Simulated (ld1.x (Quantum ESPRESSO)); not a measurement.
# Pseudopotential generation for F: PAW, LDA (PW92)

Aim: build the potential from the settings below, then test how well it stands in for the atom: other configurations, scattering, ghost states and the plane-wave cutoff that it needs.

Program: ld1.x (Quantum ESPRESSO) 7.5. Reference atom: LDA (PW92), scalar-relativistic, spherical and spin-unpolarised. All values are calculated.

**1. The atom and the settings**

Typed settings, in words:

| Item | Value |
| --- | --- |
| element | fluorine (F, Z = 9) |
| type | PAW |
| frozen core | [He] |
| valence charge | 7 |
| reference configuration | 2s2 2p5 |
| partial waves | 2s (bound): rcut 0.60, rcutus 0.80 bohr; 2s channel at -1.8 Ry: rcut 0.60, rcutus 0.80 bohr; 2p (bound): rcut 1.30, rcutus 1.55 bohr; 2p channel at 4.4 Ry: rcut 1.30, rcutus 1.55 bohr; 3d channel at 0.1 Ry: rcut 1.10, rcutus 1.25 bohr; 3d channel at 1.9 Ry: rcut 1.10, rcutus 1.25 bohr |
| local potential | all-electron potential smoothed inside 0.85 bohr (lloc = -1) |
| core correction | not asked for |
| augmentation charge | PSQ, inside the norm-conserving radii |

The nodes and maxima of the atom's own shells, from an earlier all-electron run, set the scale for the radii.

All-electron outer shells of the reference configuration (LDA (PW92), scalar-relativistic, ld1.x):

```tsv
shell	level (eV)	outermost node (bohr)	outermost maximum (bohr)
1s	-658.94	–	0.12
2s	-29.65	0.24	0.77
2p	-11.30	–	0.71
```

**2. The generation run**

F.in reads:

```
 &input
   title='F', zed=9., rel=1, dft='PW', iswitch=3,
   config='[He] 2s2 2p5 3d-2',
   nld=3, rlderiv=1.70, eminld=-4.0, emaxld=5.0, deld=0.02
 /
 &inputp
   pseudotype=3, lpaw=.true., tm=.true., lloc=-1, rcloc=0.85,
   nlcc=.false.,
   which_augfun='PSQ', rmatch_augfun_nc=.true.,
   file_pseudopw='F.UPF', file_wfcaegen='ae.wfc', file_wfcncgen='nc.wfc', file_beta='beta', file_chi='chi', file_wfcusgen='us.wfc'
 /
6
2S  1  0   2.00   0.00  0.60  0.80  0.0
2S  1  0   0.00  -1.80  0.60  0.80  0.0
2P  2  1   5.00   0.00  1.30  1.55  0.0
2P  2  1   0.00   4.40  1.30  1.55  0.0
3D  3  2  -2.00   0.10  1.10  1.25  0.0
3D  3  2  -2.00   1.90  1.10  1.25  0.0
 &test
   configts(1)='2s2 2p5'
 /
```

The run is started by

```bash
ld1.x < F.in > F.out
```

Output in F.out (without the banner and most projector matrices):

```text
     Program LD1 v.7.5
     --------------------------- All-electron run ----------------------------

     F
     scalar relativistic calculation

     atomic number is  9.00
     dft =PW   lsd =0 sic =0 latt =0  beta=0.20 tr2=1.0E-14
     Exchange-correlation= PW
                           (   1   4   0   0   0   0   0)
     mesh =1105 r(mesh) =  99.76081 a.u. xmin = -7.00 dx = 0.01250
     1 Ry =  13.60569312 eV, c = 137.03599908

     n l     nl                  e(Ry)          e(Ha)          e(eV)
     1 0     1S 1( 2.00)       -48.4315       -24.2158      -658.9448
     2 0     2S 1( 2.00)        -2.1792        -1.0896       -29.6490
     2 1     2P 1( 5.00)        -0.8302        -0.4151       -11.2953

     final scf error:  5.0E-15 reached in  40 iterations

     Etot =    -198.377594 Ry,     -99.188797 Ha,   -2699.064669 eV

     Ekin =     197.872565 Ry,      98.936283 Ha,    2692.193401 eV
     Encl =    -476.135291 Ry,    -238.067645 Ha,   -6478.150648 eV
     Eh   =      99.142751 Ry,      49.571376 Ha,    1348.905851 eV
     Exc  =     -19.257620 Ry,      -9.628810 Ha,    -262.013274 eV

     normalization and overlap integrals

     s(1S/1S) =  1.000000  <r> =   0.1772  <r2> =    0.0424  r(max) =   0.1154
     s(2S/2S) =  1.000000  <r> =   1.0100  <r2> =    1.2456  r(max) =   0.7713
     s(2P/2P) =  1.000000  <r> =   1.1044  <r2> =    1.6353  r(max) =   0.7066

     ------------------------ End of All-electron run ------------------------

     --------------------- Generating PAW atomic setup --------------------

      Generating local potential from pseudized AE potential:
      Matching radius rcloc =   0.8500

      Local pseudo, rcloc= 0.842 Estimated cut-off energy=    34.49 Ry

      Computing core charge for PAW:

       r > 0.28 : true rho core
       r < 0.28 : rho core = a sin(br)/r    a=  19.38  b=   8.92

      Integrated core pseudo-charge :   0.93
      Wfc-us  2S rcutus= 0.801  Estimated cut-off energy=    69.93 Ry
      Wfc-us  2S rcutus= 0.801  Estimated cut-off energy=    70.61 Ry
      Wfc-us  2P rcutus= 1.534  Estimated cut-off energy=    33.85 Ry
      Wfc-us  2P rcutus= 1.534  Estimated cut-off energy=    29.47 Ry
      Wfc-us  3D rcutus= 1.256  Estimated cut-off energy=    64.25 Ry
      Wfc-us  3D rcutus= 1.256  Estimated cut-off energy=    65.89 Ry

     Required augmentation: PSQ   radius:    1.550000

     Q pseudized with Bessel functions
     Expected ecutrho=     654.0626 due to l1=  0   l2=  2

     Estimated PAW energy =  -57.926378 Ryd

     The PAW screened D coefficients
     2.59705     2.13615     0.00000     0.00000     0.00000     0.00000
     2.13615     1.75705     0.00000     0.00000     0.00000     0.00000
     0.00000     0.00000    -0.84726    -0.04849     0.00000     0.00000
     0.00000     0.00000    -0.04849     0.73542     0.00000     0.00000
     0.00000     0.00000     0.00000     0.00000    -0.01178    -0.01499
     0.00000     0.00000     0.00000     0.00000    -0.01499    -0.01655

     The PAW descreened D coefficients (US)
     1.40934     1.15449     0.00000     0.00000     0.00000     0.00000
     1.15449     0.94569     0.00000     0.00000     0.00000     0.00000
     0.00000     0.00000     2.66277     2.78907     0.00000     0.00000
     0.00000     0.00000     2.78907     2.79677     0.00000     0.00000
     0.00000     0.00000     0.00000     0.00000     0.03755     0.03949
     0.00000     0.00000     0.00000     0.00000     0.03949     0.04444

     ------------------- End of pseudopotential generation -------------------

     [... the all-electron block is printed once more ...]


     Computing logarithmic derivative in   1.70582
     Computing logarithmic derivative in   1.70582
     Computing the partial wave expansion
     R is outside the sphere for l=    0 j= 0.00
     R is outside the sphere for l=    0 j= 0.00
     R is outside the sphere for l=    1 j= 0.00
     R is outside the sphere for l=    1 j= 0.00
     R is outside the sphere for l=    2 j= 0.00
     R is outside the sphere for l=    2 j= 0.00

     ---------------------- Testing the pseudopotential ----------------------

     F
     scalar relativistic calculation

     atomic number is  9.00   valence charge is  7.00
     dft = SLA  PW   NOGX NOGC   lsd =0 sic =0 latt =0  beta=0.20 tr2=1.0E-14
     mesh =1105 r(mesh) =  99.76081 xmin = -7.00 dx = 0.01250

     n l     nl             e AE (Ry)        e PS (Ry)    De AE-PS (Ry)
     1 0     2S   1( 2.00)       -2.17916       -2.17921        0.00004
     2 1     2P   1( 5.00)       -0.83019       -0.83019        0.00000

     eps = 9.9E-17  iter =  4

     Etot =    -198.377594 Ry,     -99.188797 Ha,   -2699.064669 eV
     Etotps =   -57.926474 Ry,     -28.963237 Ha,    -788.129822 eV

     Ekin =      50.428843 Ry,      25.214422 Ha,     686.119365 eV
     Encl =    -131.483763 Ry,     -65.741882 Ha,   -1788.927735 eV
     Ehrt =      42.386063 Ry,      21.193032 Ha,     576.691772 eV
     Ecxc =     -19.257617 Ry,      -9.628808 Ha,    -262.013225 eV

     ---------------------- End of pseudopotential test ----------------------
```

It took 2 s on 1 thread, shared host. This counts the later configuration tests of the new file too.

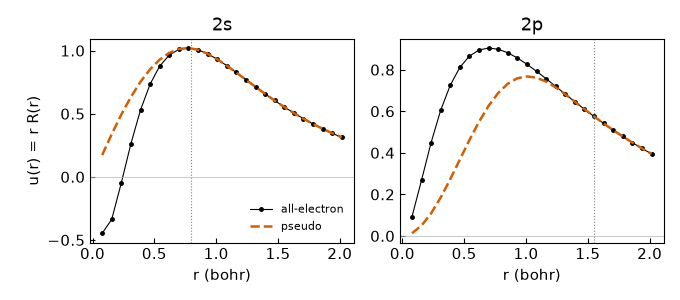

Bound waves of the atom and their pseudo partners (2s, 2p), with the matching radii dotted. The curves join 26 sampled radii.

**3. Transferability test**

F.test.in reads:

```
 &input
   title='F', zed=9., rel=1, dft='PW', iswitch=2,
   config='[He] 2s2 2p5 3d-2'
 /
 &test
   file_pseudo='F.UPF', nconf=10,
   configts(1)='2s2 2p5',
   configts(2)='2s2 2p4',
   configts(3)='2s2 2p3',
   configts(4)='2s2 2p2',
   configts(5)='2s2 2p1',
   configts(6)='2s1 2p5',
   configts(7)='2s1 2p6',
   configts(8)='2s2 2p5.3',
   configts(9)='2s2 2p5', lsdts(9)=1,
   configts(10)='2s2 2p4', lsdts(10)=1
 /
```

The run is started by

```bash
ld1.x < F.test.in > F.test.out
```

F.test.out, the pseudopotential blocks:

```text
     ---------------------- Testing the pseudopotential ----------------------

     F
     scalar relativistic calculation

     atomic number is  9.00   valence charge is  7.00
     dft =SLA  PW   NOGX NOGC   lsd =0 sic =0 latt =0  beta=0.20 tr2=1.0E-14
     mesh =1105 r(mesh) =  99.76081 xmin = -7.00 dx = 0.01250

     n l     nl             e AE (Ry)        e PS (Ry)    De AE-PS (Ry)
     1 0     2S   1( 2.00)       -2.17916       -2.17921        0.00004
     2 1     2P   1( 5.00)       -0.83019       -0.83019        0.00000

     eps = 9.9E-17  iter =  4

     Etot =    -198.377594 Ry,     -99.188797 Ha,   -2699.064669 eV
     Etotps =   -57.926474 Ry,     -28.963237 Ha,    -788.129822 eV

     Ekin =      50.428843 Ry,      25.214422 Ha,     686.119365 eV
     Encl =    -131.483763 Ry,     -65.741882 Ha,   -1788.927735 eV
     Ehrt =      42.386063 Ry,      21.193032 Ha,     576.691772 eV
     Ecxc =     -19.257617 Ry,      -9.628808 Ha,    -262.013225 eV

     ---------------------- End of pseudopotential test ----------------------

     ---------------------- Testing the pseudopotential ----------------------

     F
     [...]
     n l     nl             e AE (Ry)        e PS (Ry)    De AE-PS (Ry)
     1 0     2S   1( 2.00)       -3.46006       -3.45979       -0.00028
     2 1     2P   1( 4.00)       -2.09172       -2.09152       -0.00020

     eps = 6.8E-15  iter =  8

     Etot =    -196.940115 Ry,     -98.470057 Ha,   -2679.506764 eV
     Etotps =   -56.489053 Ry,     -28.244527 Ha,    -768.572724 eV
     dEtot_ae =       1.437480 Ry
     dEtot_ps =       1.437420 Ry,   Delta E=       0.000059 Ry

     [...]
     ---------------------- End of pseudopotential test ----------------------

     ---------------------- Testing the pseudopotential ----------------------

     F
     [...]
     n l     nl             e AE (Ry)        e PS (Ry)    De AE-PS (Ry)
     1 0     2S   1( 2.00)       -4.96952       -4.96977        0.00024
     2 1     2P   1( 3.00)       -3.61028       -3.61070        0.00041

     eps = 7.4E-15  iter =  8

     Etot =    -194.109079 Ry,     -97.054540 Ha,   -2640.988564 eV
     Etotps =   -53.657859 Ry,     -26.828930 Ha,    -730.052369 eV
     dEtot_ae =       4.268515 Ry
     dEtot_ps =       4.268614 Ry,   Delta E=      -0.000099 Ry

     [...]
     ---------------------- End of pseudopotential test ----------------------

     ---------------------- Testing the pseudopotential ----------------------

     F
     [...]
     n l     nl             e AE (Ry)        e PS (Ry)    De AE-PS (Ry)
     1 0     2S   1( 2.00)       -6.67111       -6.67288        0.00177
     2 1     2P   1( 2.00)       -5.35437       -5.35581        0.00144

     eps = 2.7E-18  iter =  7

     Etot =    -189.644761 Ry,     -94.822381 Ha,   -2580.248426 eV
     Etotps =   -49.192405 Ry,     -24.596202 Ha,    -669.296766 eV
     dEtot_ae =       8.732833 Ry
     dEtot_ps =       8.734069 Ry,   Delta E=      -0.001236 Ry

     [...]
     ---------------------- End of pseudopotential test ----------------------

     ---------------------- Testing the pseudopotential ----------------------

     F
     [...]
     n l     nl             e AE (Ry)        e PS (Ry)    De AE-PS (Ry)
     1 0     2S   1( 2.00)       -8.54051       -8.54366        0.00314
     2 1     2P   1( 1.00)       -7.30165       -7.30191        0.00027

     eps = 6.1E-17  iter =  7

     Etot =    -183.332949 Ry,     -91.666474 Ha,   -2494.371840 eV
     Etotps =   -42.879164 Ry,     -21.439582 Ha,    -583.400749 eV
     dEtot_ae =      15.044645 Ry
     dEtot_ps =      15.047309 Ry,   Delta E=      -0.002664 Ry

     [...]
     ---------------------- End of pseudopotential test ----------------------

     ---------------------- Testing the pseudopotential ----------------------

     F
     [...]
     n l     nl             e AE (Ry)        e PS (Ry)    De AE-PS (Ry)
     1 0     2S   1( 1.00)       -3.47299       -3.47268       -0.00031
     2 1     2P   1( 5.00)       -2.09887       -2.09854       -0.00033

     eps = 1.5E-16  iter =  9

     Etot =    -195.568878 Ry,     -97.784439 Ha,   -2660.850136 eV
     Etotps =   -55.117850 Ry,     -27.558925 Ha,    -749.916553 eV
     dEtot_ae =       2.808716 Ry
     dEtot_ps =       2.808623 Ry,   Delta E=       0.000093 Ry

     [...]
     ---------------------- End of pseudopotential test ----------------------

     ---------------------- Testing the pseudopotential ----------------------

     F
     [...]
     n l     nl             e AE (Ry)        e PS (Ry)    De AE-PS (Ry)
     1 0     2S   1( 1.00)       -2.21471       -2.21477        0.00005
     2 1     2P   1( 6.00)       -0.86015       -0.86008       -0.00007

     eps = 7.0E-15  iter =  7

     Etot =    -197.025824 Ry,     -98.512912 Ha,   -2680.672904 eV
     Etotps =   -56.574628 Ry,     -28.287314 Ha,    -769.737027 eV
     dEtot_ae =       1.351770 Ry
     dEtot_ps =       1.351846 Ry,   Delta E=      -0.000076 Ry

     [...]
     ---------------------- End of pseudopotential test ----------------------

     ---------------------- Testing the pseudopotential ----------------------

     F
     [...]
     n l     nl             e AE (Ry)        e PS (Ry)    De AE-PS (Ry)
     1 0     2S   1( 2.00)       -1.84976       -1.84994        0.00018
     2 1     2P   1( 5.30)       -0.51071       -0.51082        0.00011

     eps = 1.6E-16  iter =  9

     Etot =    -198.577940 Ry,     -99.288970 Ha,   -2701.790515 eV
     Etotps =   -58.126855 Ry,     -29.063427 Ha,    -790.856146 eV
     dEtot_ae =      -0.200346 Ry
     dEtot_ps =      -0.200381 Ry,   Delta E=       0.000035 Ry

     [...]
     ---------------------- End of pseudopotential test ----------------------

     ---------------------- Testing the pseudopotential ----------------------

     F
     [...]
     n l     nl             e AE (Ry)        e PS (Ry)    De AE-PS (Ry)
     1 0     2S   1( 1.00)       -2.23352       -2.23357        0.00005
     2 1     2P   1( 3.00)       -0.88314       -0.88310       -0.00004
     1 0     2S   2( 1.00)       -2.11374       -2.11381        0.00006
     2 1     2P   2( 2.00)       -0.76702       -0.76708        0.00005

     eps = 6.4E-15  iter = 10

     Etot =    -198.406610 Ry,     -99.203305 Ha,   -2699.459451 eV
     Etotps =   -57.955465 Ry,     -28.977733 Ha,    -788.524277 eV
     dEtot_ae =      -0.029016 Ry
     dEtot_ps =      -0.028992 Ry,   Delta E=      -0.000024 Ry

     [...]
     ---------------------- End of pseudopotential test ----------------------

     ---------------------- Testing the pseudopotential ----------------------

     F
     [...]
     n l     nl             e AE (Ry)        e PS (Ry)    De AE-PS (Ry)
     1 0     2S   1( 1.00)       -3.57113       -3.57095       -0.00018
     2 1     2P   1( 3.00)       -2.20563       -2.20535       -0.00028
     1 0     2S   2( 1.00)       -3.29539       -3.29518       -0.00021
     2 1     2P   2( 1.00)       -1.92429       -1.92425       -0.00004

     eps = 2.5E-16  iter = 12

     Etot =    -197.080076 Ry,     -98.540038 Ha,   -2681.411028 eV
     Etotps =   -56.628892 Ry,     -28.314446 Ha,    -770.475332 eV
     dEtot_ae =       1.297519 Ry
     dEtot_ps =       1.297581 Ry,   Delta E=      -0.000062 Ry

     [...]
     ---------------------- End of pseudopotential test ----------------------
```

Energies count from the reference configuration 2s2 2p5; the error is all-electron less pseudo. Spin-polarised rows fill open shells by Hund's rule and count from the unpolarised reference.

| valence configuration | charge | ΔE all-electron (eV) | error AE − PS (meV) |
| --- | --- | --- | --- |
| 2s2 2p4 | +1 | 19.558 | +0.8 |
| 2s2 2p3 | +2 | 58.076 | -1.3 |
| 2s2 2p2 | +3 | 118.816 | -17 |
| 2s2 2p1 | +4 | 204.693 | -36 |
| 2s1 2p5 | +1 | 38.215 | +1.3 |
| 2s1 2p6 | 0 | 18.392 | -1.0 |
| 2s2 2p5.3 | -0.3 | -2.726 | +0.5 |
| 2s2 2p5 (spin-polarised) | 0 | -0.395 | -0.3 |
| 2s2 2p4 (spin-polarised) | +1 | 17.654 | -0.8 |

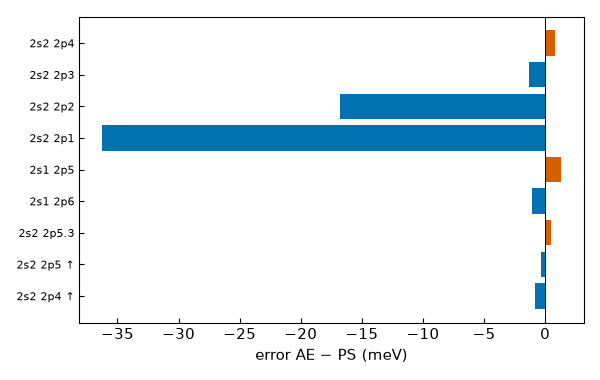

Error of the potential in each test configuration; ↑ marks spin-polarised tests.

**4. Scattering by logarithmic derivatives**

Taken from the files of the generation run. The phase is arctan(r·u′/u) with u = r·R, unwrapped, with energies in Ry. A pole is an energy at which the radial function vanishes at the test radius. The pseudo phase is shifted by a multiple of π to meet the all-electron one at the reference energy. Levels narrower than the energy grid can be missing from the poles. Left out: d, where the overlap operator is not positive , so their phases aren't trusted. The last column is the largest difference on the grid between −1 and +1 Ry.

```tsv
channel	radius (bohr)	reference (Ry)	poles AE	poles PS	window around the reference with phases within 0.05 rad (Ry)	largest difference near zero (rad)
s	1.71	-2.18	-1.44	-1.44	the whole range	0.001
p	1.71	-0.83	-0.04	-0.04	the whole range	0.001
```

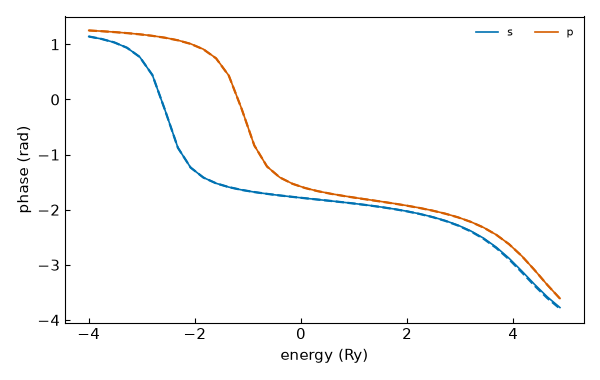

Phases by channel: all-electron solid, pseudo dashed.

**5. Cutoff and ghost test in a Bessel basis**

A separate test, outside the generator: the pseudo-atom's Hamiltonian at the reference potential is diagonalised in spherical Bessel functions j_l(qr) that vanish at 20 bohr, with q² up to the cutoff.

No cutoffs are read. The overlap operator is not positive in d (lowest eigenvalue -0.257), so the test is not defined there. The ghost test is not conclusive.

**6. Results**

| quantity | value |
| --- | --- |
| cutoffs | not determined |
| bound ghosts | not determined |
| largest test error (AE − PS), unpolarised tests | -36 meV, for 2s2 2p1 |
| largest phase difference near zero energy, channels read | 0.001 rad |
| lowest eigenvalue of the overlap (Bessel basis) | -0.257 (d) |
| density cutoff estimated by the generator | 654 Ry |

What this shows: The overlap operator is not positive definite in d, so a plane-wave run would break down once the basis is large enough. The worst unpolarised test, 2s2 2p1, is off by 36 meV on 204.7 eV; by total energies transferability rates as fair. That test lies far up in energy; among those under 40 eV, nearer to bonding, the largest error is 1.3 meV. No cutoffs are read. Ghosts could not be judged. Near zero energy the phases of the channels with partial waves that could be evaluated agree within 0.001 rad. These are tests on the free atom; a crystal test is still owed.
